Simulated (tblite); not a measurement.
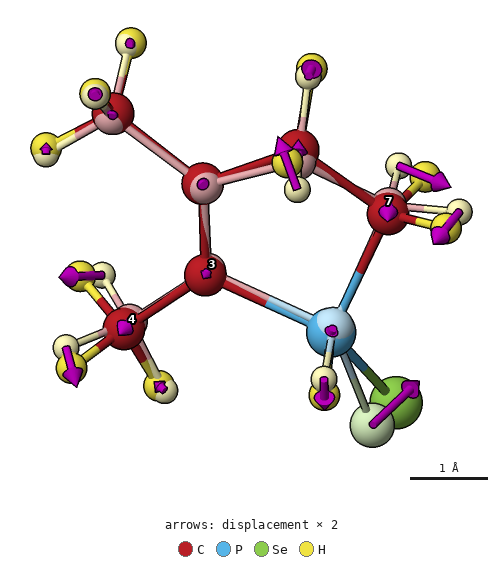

This is a relaxation of C₆H₁₁PSe. The starting structure is drawn faded, the final one solid; purple arrows show the displacements, 2 times their true length. The two geometries are superimposed by the best rigid fit.

Style: ball-and-stick. Shown at a tilt.

These are results of GFN2-xTB geometry optimisation, gas phase (tblite), not measurements. 

Describe the change and its energy.

The atom that moves furthest after the best rigid fit is the Se atom (0.61 Å). By element the largest moves are Se 0.61 Å, H 0.46 Å, C 0.17 Å, P 0.09 Å. Among the contacts that change: P–Se 1.887 → 2.077 Å, C–C 1.456 → 1.509 Å, C–H 1.137 → 1.089 Å, C–C 1.496 → 1.530 Å. Bond angles that change, for instance: Se–P–C 130.9° → 119.4°, P–C–C 97.8° → 105.4°, Se–P–H 108.3° → 114.2°. After 97 geometry steps the energy has fallen by 25.2 kcal/mol.

Run time: the GFN2-xTB geometry optimisation behind this (19 atoms in its input) took 0.76 s on one thread of Arm Neoverse V1, with a peak memory of 0.18 GiB. The host was shared, so the time is rough.
